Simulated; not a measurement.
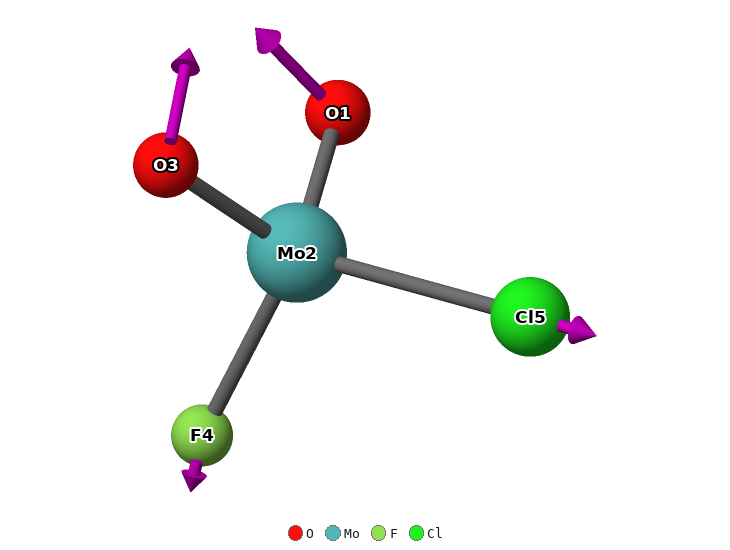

The arrows show one normal mode. The species is neutral and a spin singlet. Harmonic vibrations computed with RKS PBE0-D4/def2-TZVP, core potentials on Mo at a stationary point of the same level.

Question: At what wavenumber does it lie?

Answer: 367 cm⁻¹; it is mode 5 of 9 counted from the lowest.

Run time: a run of the PBE0-D4/def2-TZVP vibrational analysis behind this (5 atoms in its input) took 54 s of wall time on 4 threads of Arm Neoverse V1. The host was shared, so the time is rough. The program was a development build.
